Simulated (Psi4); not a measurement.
**[HO2]− (hydroperoxide(1-)): a chain of runs**

Aim: a structure relaxation (singlet [HO2]−, B97-3c/def2-mTZVP), then a single-point energy (doublet HO2, UB97-3c/def2-mTZVP), then a geometry optimisation (doublet HO2, UB97-3c/def2-mTZVP), then the energy (singlet [HO2]−, B97-3c/def2-mTZVP) of HO2. 

The results are computed with Psi4 1.11.

### Step 1. The structure to begin with

[HO2]− has 3 atoms, charge -1, and is taken as a singlet. SMILES: `[O-]O`. All atoms were displaced at random from a relaxed shape. The run starts from this shape.

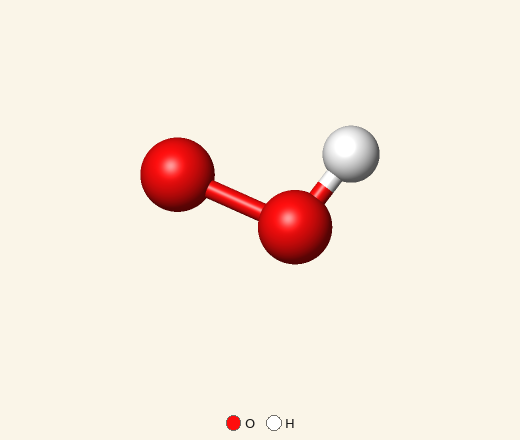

The structure, seen from a chosen angle (oxygen red, hydrogen white).

### Step 2. A structure relaxation at B97-3c/def2-mTZVP (density fitting) (run 1)

ho2.in reads:

```
memory 1600 MB

molecule {
  -1 1
  O     -0.301851     0.944534    -0.056295
  O     -0.193795    -0.442861    -0.132392
  H      0.695080    -0.607447     0.215076
}


E, wfn = optimize('b97-3c', return_wfn=True)
print_variables()
```

On the command line:

```console
psi4 ho2.in ho2.out -n 1
```

ho2.out:

```text
Psi4 1.11 release

gradient() will perform analytic gradient computation.

   => Loading Basis Set <=

    Name: DEF2-MTZVP
    Role: ORBITAL
    Keyword: BASIS

   => B973C: Empirical Dispersion <=

        s6 =       1.000000
        s8 =       1.500000
        a1 =       0.370000
        a2 =       4.100000
        s9 =       1.000000

         ---------------------------------------------------------
                                   SCF
                              RKS Reference
                        1 Threads,   1525 MiB Core
         ---------------------------------------------------------

  ==> Geometry <==

    Molecular point group: cs
    Full point group: Cs

    Geometry (in Angstrom), charge = -1, multiplicity = 1:

       Center              X                  Y                   Z               Mass
    ------------   -----------------  -----------------  -----------------  -----------------
         O           -0.065938503214     0.722220682495     0.000000000000    15.994914619570
         O            0.005465532254    -0.669624568346     0.000000000000    15.994914619570
         H            0.959749933152    -0.834738499458     0.000000000000     1.007825032230

  Running in cs symmetry.

  Rotational constants: A =     20.40335  B =      1.02857  C =      0.97920 [cm^-1]
  Rotational constants: A = 611676.90758  B =  30835.65762  C =  29355.78340 [MHz]
  Nuclear repulsion =   30.942611103946582

  Charge       = -1
  Multiplicity = 1
  Electrons    = 18
  Nalpha       = 9
  Nbeta        = 9

  ==> Algorithm <==

  SCF Algorithm Type is DF.
  DIIS enabled.
  MOM disabled.
  Fractional occupation disabled.
  Guess Type is SAD.
  Energy threshold   = 1.00e-08
  Density threshold  = 1.00e-08
  Integral threshold = 1.00e-12

  ==> Primary Basis <==

  Basis Set: DEF2-MTZVP
    Blend: DEF2-MTZVP
    Number of shells: 23
    Number of basis functions: 51
    Number of Cartesian functions: 55
    Spherical Harmonics?: true
    Max angular momentum: 2

  ==> DFT Potential <==

   => LibXC <=

    Version 7.1.2

   => Composite Functional: B973C <=

    Deriv               =              1
    GGA                 =           TRUE
    Meta                =          FALSE

    Exchange Hybrid     =          FALSE
    MP2 Hybrid          =          FALSE

   => Exchange-Correlation Functionals <=

   => LibXC Density Thresholds  <==

    XC_GGA_XC_B97_3C:  1.00E-14

   => Molecular Quadrature <=

    Radial Scheme          =       TREUTLER
    Pruning Scheme         =           NONE
    Nuclear Scheme         =       TREUTLER

    Blocking Scheme        =         OCTREE
    BS radius alpha        =              1
    Pruning alpha          =              1
    Radial Points          =             75
    Spherical Points       =            302
    Total Points           =          65896
    Total Blocks           =            547
    Max Points             =            254
    Max Functions          =             50
    Weights Tolerance      =       1.00E-15

   => Loading Basis Set <=

    Name: (DEF2-MTZVP AUX)
    Role: JKFIT
    Keyword: DF_BASIS_SCF

  ==> Integral Setup <==

  DFHelper Memory: AOs need 0.004 GiB; user supplied 1.026 GiB.
  SCF_SUBTYPE=INCORE selected. In-core MEM_DF algorithm will be used.
  Using in-core AOs.

  ==> MemDFJK: Density-Fitted J/K Matrices <==

    J tasked:                   Yes
    K tasked:                    No
    wK tasked:                   No
    Memory [MiB]:              1051
    Algorithm:                 Core
    Schwarz Cutoff:           1E-12
    Mask sparsity (%):       0.2307
    Fitting Condition:        1E-10

   => Auxiliary Basis Set <=

  Basis Set: (DEF2-MTZVP AUX)
    Blend: DEF2-UNIVERSAL-JKFIT
    Number of shells: 56
    Number of basis functions: 172
    Number of Cartesian functions: 206
    Spherical Harmonics?: true
    Max angular momentum: 4

  Cached 100.0% of DFT collocation blocks in 0.091 [GiB].

  Minimum eigenvalue in the overlap matrix is 1.0179246879E-03.
  Reciprocal condition number of the overlap matrix is 2.0150422033E-04.
    Using symmetric orthogonalization.

  ==> Pre-Iterations <==

  SCF Guess: Superposition of Atomic Densities via on-the-fly atomic UHF (no occupation information).

   -------------------------
    Irrep   Nso     Nmo
   -------------------------
     A'        37      37
     A"        14      14
   -------------------------
    Total      51      51
   -------------------------

  ==> Iterations <==

                           Total Energy        Delta E     RMS |[F,P]|

   @DF-RKS iter SAD:  -150.43125819054225   -1.50431e+02   0.00000e+00
    Occupation by irrep:
             Ap   App
    DOCC [     8,    1 ]
    NA   [     8,    1 ]
    NB   [     8,    1 ]

   @DF-RKS iter   1:  -150.57283168020038   -1.41573e-01   2.11965e-02 ADIIS/DIIS
    Occupation by irrep:
             Ap   App
    DOCC [     7,    2 ]
    NA   [     7,    2 ]
    NB   [     7,    2 ]

[... 2 lines left out ...]
   @DF-RKS iter   4:  -150.82320103756442   -1.65511e-02   8.57534e-03 ADIIS/DIIS
[... 3 lines left out ...]
   @DF-RKS iter   8:  -150.86259518220106   -5.59930e-07   5.04955e-06 DIIS
[... 3 lines left out ...]
   @DF-RKS iter  12:  -150.86259519863637    5.68434e-14   1.06859e-09 DIIS
[... 34 lines left out ...]
    Nuclear Repulsion Energy =             30.9426111039465823
[... 3 lines left out ...]
    Empirical Dispersion Energy =          -0.0062862923328653
[... 17 lines left out ...]
 Dipole Y            :         -0.0112265           -0.7822891           -0.7935156
[... 114 lines left out ...]
	Measures of convergence in internal coordinates in au.
[... 128 lines left out ...]
                           Total Energy        Delta E     RMS |[F,P]|
[... 4 lines left out ...]
   @DF-RKS iter   3:  -150.86736171415117   -4.80334e-03   7.40446e-04 ADIIS/DIIS
[... 3 lines left out ...]
   @DF-RKS iter   7:  -150.86766095928158   -3.30172e-09   2.45796e-07 DIIS
[... 9 lines left out ...]
    Final Occupation by Irrep:
[... 11 lines left out ...]
    Two-Electron Energy =                 109.7011669048959419
[... 3 lines left out ...]
    Total Energy =                       -150.8676609593259457
[... 57 lines left out ...]
    Weights Tolerance      =       1.00E-15
[... 48 lines left out ...]
	  Convergence Criteria     1.00e-06 *    3.00e-04 *             o    1.20e-03 *             o
[... 86 lines left out ...]
   @DF-RKS iter   1:  -150.86834982543814   -7.19545e-03   1.01813e-03 ADIIS/DIIS
[... 3 lines left out ...]
   @DF-RKS iter   5:  -150.86903815483498   -6.92242e-06   2.10558e-05 DIIS
[... 3 lines left out ...]
   @DF-RKS iter   9:  -150.86903845459943   -1.27898e-12   7.86065e-09 DIIS
[... 17 lines left out ...]
    Nuclear Repulsion Energy =             29.0872183913741011
[... 3 lines left out ...]
    Empirical Dispersion Energy =          -0.0054251613686059
[... 17 lines left out ...]
 Dipole Y            :          0.0136921           -0.7942911           -0.7805990
[... 83 lines left out ...]
	Measures of convergence in internal coordinates in au.
[... 90 lines left out ...]
                           Total Energy        Delta E     RMS |[F,P]|
[... 4 lines left out ...]
   @DF-RKS iter   3:  -150.86919263328002   -2.40870e-04   1.61188e-04 ADIIS/DIIS
[... 3 lines left out ...]
   @DF-RKS iter   7:  -150.86920719620630   -4.04981e-10   7.53805e-08 DIIS
[... 9 lines left out ...]
    Final Occupation by Irrep:
[... 11 lines left out ...]
    Two-Electron Energy =                 108.9208360609277833
[... 3 lines left out ...]
    Total Energy =                       -150.8692071962103682
[... 57 lines left out ...]
    Weights Tolerance      =       1.00E-15
[... 48 lines left out ...]
	  Convergence Criteria     1.00e-06 *    3.00e-04 *             o    1.20e-03 *             o
[... 86 lines left out ...]
   @DF-RKS iter   1:  -150.86921157351458   -4.98273e-04   1.04206e-04 ADIIS/DIIS
[... 3 lines left out ...]
   @DF-RKS iter   5:  -150.86921864309684   -2.18689e-07   1.45302e-06 DIIS
[... 3 lines left out ...]
  Energy and wave function converged.
[... 17 lines left out ...]
    One-Electron Energy =                -271.0073675706719882
[... 3 lines left out ...]
    VV10 Nonlocal Energy =                  0.0000000000000000
[... 17 lines left out ...]
 Dipole Z            :          0.0000000            0.0000000            0.0000000
[... 87 lines left out ...]
	   Step    Total Energy     Delta E     Max Force     RMS Force      Max Disp      RMS Disp
[... 87 lines left out ...]
   @DF-RKS iter   0:  -150.86903935770590   -1.50869e+02   5.82049e-05
[... 3 lines left out ...]
   @DF-RKS iter   4:  -150.86921940950515   -9.01940e-08   4.89608e-06 DIIS
[... 3 lines left out ...]
  Energy and wave function converged.
[... 34 lines left out ...]
    One-Electron Energy =                -270.9746539399147878
[... 3 lines left out ...]
    VV10 Nonlocal Energy =                  0.0000000000000000
[... 17 lines left out ...]
 Dipole Z            :          0.0000000            0.0000000            0.0000000
[... 2 lines left out ...]
 ------------------------------------------------------------------------------------

	total time  =          1 seconds =       0.02 minutes

         ------------------------------------------------------------
                                   SCF GRAD
         ------------------------------------------------------------

  ==> Geometry <==

    Molecular point group: cs
    Full point group: Cs

    Geometry (in Angstrom), charge = -1, multiplicity = 1:

       Center              X                  Y                   Z               Mass
    ------------   -----------------  -----------------  -----------------  -----------------
         O           -0.066086181393     0.786971429463     0.000000000000    15.994914619570
         O            0.005304943096    -0.734699262515     0.000000000000    15.994914619570
         H            0.964642359482    -0.829597222316     0.000000000000     1.007825032230

  Nuclear repulsion =   28.831763749212911

   => Molecular Quadrature <=

    Radial Scheme          =       TREUTLER
    Pruning Scheme         =           NONE
    Nuclear Scheme         =       TREUTLER

    Blocking Scheme        =         OCTREE
    BS radius alpha        =              1
    Pruning alpha          =              1
    Radial Points          =             75
    Spherical Points       =            302
    Total Points           =          65926
    Total Blocks           =            555
    Max Points             =            256
    Max Functions          =             50
    Weights Tolerance      =       1.00E-15

  -Total Gradient:
     Atom            X                  Y                   Z
    ------   -----------------  -----------------  -----------------
       1        0.000002854970    -0.000147399587     0.000000000000
       2        0.000029915441     0.000152002973     0.000000000000
       3       -0.000032821087    -0.000003885258     0.000000000000

	total time  =          0 seconds =       0.00 minutes

    			-----------------------------------------

    			 OPTKING 3.0: for geometry optimizations

    			        with contributions from

    			-----------------------------------------

	                            ===> Fragment 1 <==

	 Z (Atomic Numbers)          Masses                          Geom
	       8.000000            15.994915         -0.12488478  1.48716047  0.00000000
	       8.000000            15.994915          0.01002489 -1.38838039  0.00000000
	       1.000000             1.007825          1.82290987 -1.56771154  0.00000000

	 - Coordinate -           - BOHR/RAD -       - ANG/DEG -
	 R(1,2)           =         2.878704           1.523344
	 R(2,3)           =         1.821733           0.964020
	 B(1,2,3)         =         1.716278          98.335473

	        --- Internal Coordinate Step in ANG or DEG, aJ/ANG or AJ/DEG ---
	-------------------------------------------------------------------------------
	           Coordinate      Previous         Force          Change          New
	           ----------      --------        ------          ------        ------
	               R(1,2)       1.52334        0.00122        0.00039       1.52373
	               R(2,3)       0.96402        0.00026        0.00000       0.96402
	             B(1,2,3)      98.33547       -0.00000       -0.02361      98.31187
	-------------------------------------------------------------------------------

	                                 ==> Convergence Check <==

	Measures of convergence in internal coordinates in au.

	Criteria marked as inactive (o), active & met (*), and active & unmet ( ).

	----------------------------------------------------------------------------------------------
	   Step    Total Energy     Delta E     Max Force     RMS Force      Max Disp      RMS Disp
	----------------------------------------------------------------------------------------------
	  Convergence Criteria     1.00e-06 *    3.00e-04 *             o    1.20e-03 *             o
	----------------------------------------------------------------------------------------------
	     6    -150.86921942   -7.79e-07 *    1.48e-04 *    8.76e-05 o    7.37e-04 *    4.88e-04 o  ~
	----------------------------------------------------------------------------------------------

Next Geometry in Ang
	Fragment 1 (Ang)

	    O  -0.0660391656   0.7871254775   0.0000000000
	    O   0.0052628763  -0.7349398389   0.0000000000
	    H   0.9646374105  -0.8295106940   0.0000000000

    Final optimized geometry and variables:
    Molecular point group: cs
    Full point group: Cs

    Geometry (in Angstrom), charge = -1, multiplicity = 1:

    O           -0.066086181393     0.786971429463     0.000000000000
    O            0.005304943096    -0.734699262515     0.000000000000
    H            0.964642359482    -0.829597222316     0.000000000000

  Variable Map:
  ----------------------------------------------------------------------------
  "B973C DISPERSION CORRECTION ENERGY" =>      -0.001271633948
  "CURRENT ENERGY"                     =>    -150.869219423232
  "CURRENT REFERENCE ENERGY"           =>    -150.869219423232
  "DD SOLVATION ENERGY"                =>       0.000000000000
  "DFT FUNCTIONAL TOTAL ENERGY"        =>    -150.863832754983
  "DFT TOTAL ENERGY"                   =>    -150.869219423232
  "DFT VV10 ENERGY"                    =>       0.000000000000
  "DFT XC ENERGY"                      =>     -17.568576639195
  "DISPERSION CORRECTION ENERGY"       =>      -0.001271633948
  "GRID ELECTRONS ALPHA"               =>       8.999999228290
  "GRID ELECTRONS BETA"                =>       8.999999228290
  "GRID ELECTRONS TOTAL"               =>      17.999998456579
  "NUCLEAR REPULSION ENERGY"           =>      28.831763749213
  "ONE-ELECTRON ENERGY"                =>    -270.974653939915
  "OPTIMIZATION ITERATIONS"            =>       6.000000000000
  "PCM POLARIZATION ENERGY"            =>       0.000000000000
  "PE ENERGY"                          =>       0.000000000000
  "SCF ITERATION ENERGY"               =>    -150.869219423232
  "SCF ITERATIONS"                     =>       7.000000000000
  "SCF TOTAL ENERGY"                   =>    -150.869219423232
  "TWO-ELECTRON ENERGY"                =>     108.847634074914
  "XC GRID RADIAL POINTS"              =>      75.000000000000
  "XC GRID SPHERICAL POINTS"           =>     302.000000000000
  "XC GRID TOTAL POINTS"               =>   65926.000000000000

  Array Variable Map:
  ----------------------------------------------------------------------------
  "-D GRADIENT"                        =>      -0.000196317578 ... 0.000000000000 3 by 3
  "B973C DISPERSION CORRECTION GRADIENT" =>      -0.000014020865 ... 0.000000000000 3 by 3
  "CURRENT DIPOLE"                     =>       0.569607947326 ... 0.000000000000 1 by 3
  "CURRENT GRADIENT"                   =>       0.000002854970 ... 0.000000000000 3 by 3
  "DFT TOTAL GRADIENT"                 =>       0.000002854970 ... 0.000000000000 3 by 3
  "DISPERSION CORRECTION GRADIENT"     =>      -0.000014020865 ... 0.000000000000 3 by 3
  "SCF DIPOLE"                         =>       0.569607947326 ... 0.000000000000 1 by 3
  "SCF TOTAL ENERGIES"                 =>    -150.869039357706 ... -150.869219423232 1 by 8
  "SCF TOTAL GRADIENT"                 =>       0.000002854970 ... 0.000000000000 3 by 3

    Psi4 run time: 0:00:08.11

[set-up sections that repeat, and orbital energies of the middle runs, are left out above]
```

The script printed:

```text
Optimizer: Optimization complete!
```

Run time: 9 s. Hardware: 1 thread of Intel Xeon 6975P-C (Granite Rapids), shared host; peak memory 0.33 GiB.

Steps, from the record of the run:

| step | energy from the first frame kept (eV) | largest force (eV/Å) |
| --- | --- | --- |
| 0 | 0.0000 | 3.2052 |
| 1 | -0.1378 | 1.2672 |
| 2 | -0.1753 | 0.4282 |
| 3 | -0.1799 | 0.1072 |
| 4 | -0.1802 | 0.0280 |
| 5 | -0.1803 | 0.0080 |

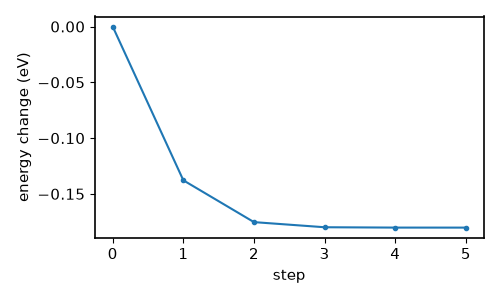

Energy along the run.

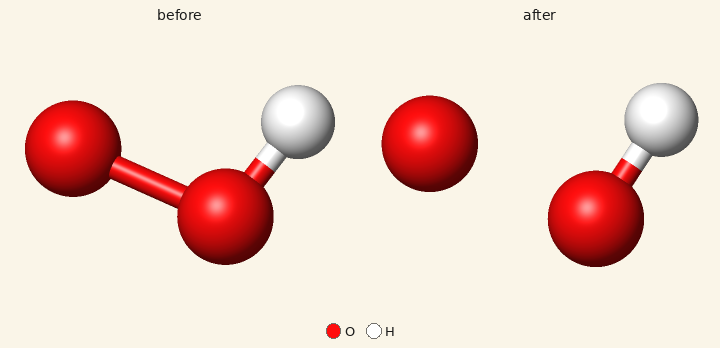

Before and after, at one scale.

After the run. Bond lengths: O1–O2 1.523 Å, O2–H3 0.964 Å. Angles: O1–O2–H3 98.3°.

### Step 3. Doublet neutral HO2: a single-point energy at UB97-3c/def2-mTZVP (density fitting) (run 2)

input.inp reads:

```
memory 1600 mb

molecule molecule1 {
  0 2
  O
  O 1 1.523345
  H 2 0.96402 1 98.33542
}

set reference uks

result, w = energy("b97-3c", return_wfn=True)
```

On the command line:

```console
psi4 input.inp input.out -n 1
```

input.out, cut to the lines that bear on the results:

```text
[...]
  Running in cs symmetry.
[...]
  Nuclear repulsion =   28.831754554874038
[...]
  Multiplicity = 2
[...]
  Nalpha       = 9
  Nbeta        = 8
[...]
    Number of basis functions: 51
[...]
   @DF-UKS iter   1:  -150.77096819401638   -4.67389e-01   1.07594e-02 DIIS/ADIIS
[...]
   @DF-UKS iter  10:  -150.83530547527823   -9.08642e-09   5.55831e-07 DIIS
[...]
   @S^2 Observed:                7.551877957E-01
[...]
  @DF-UKS Final Energy:  -150.83530547527823
   => Energetics <=
    Nuclear Repulsion Energy =             28.8317545548740384
    One-Electron Energy =                -264.6854987238408512
    Two-Electron Energy =                 102.2508273091419966
    DFT Exchange-Correlation Energy =     -17.2270019542309711
    Empirical Dispersion Energy =          -0.0053866612224766
    VV10 Nonlocal Energy =                  0.0000000000000000
    Total Energy =                       -150.8353054752782327
  UHF NO Occupations:
  HONO-2 :    1App 1.9991972
  HONO-1 :    7 Ap 1.9988766
[...]
```

Run time: 3.6 s. Hardware: 1 thread of Intel Xeon 6975P-C (Granite Rapids), shared host; peak memory 0.3 GiB.

(Part 1 of 2 ends here.)
